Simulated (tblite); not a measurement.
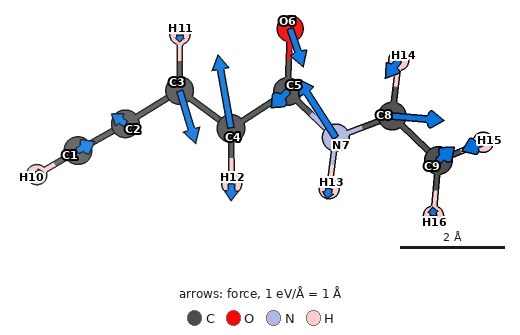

Starting geometry of C₇H₇NO with the computed forces as blue arrows. Style: ball-and-stick. Shown at a tilt.

Theory: GFN2-xTB geometry optimisation, gas phase in tblite 0.8.0. 

Q: Is this structure relaxed? If not, where do the atoms go?

A: It isn't relaxed: the largest force vector, on C4, is 1.46 eV/Å. The final displacements have little in common with the starting forces (cosine between the two patterns 0.24). After 44 geometry steps the energy has fallen by 7.74 kJ/mol. H10 moves most after the best rigid fit: 0.11 Å. Largest moves by element: H 0.11 Å, O 0.06 Å, C 0.06 Å, N 0.02 Å. Near-neighbour distances that change, for instance: C4–C5 1.493 → 1.474 Å, C9–H15 1.090 → 1.073 Å, C3–C4 1.356 → 1.339 Å, N7–C8 1.366 → 1.383 Å. Bond angles that change, for instance: N7–C8–H14 116.9° → 112.9°, C2–C3–C4 120.1° → 124.0°, O6–C5–N7 125.4° → 122.5°.
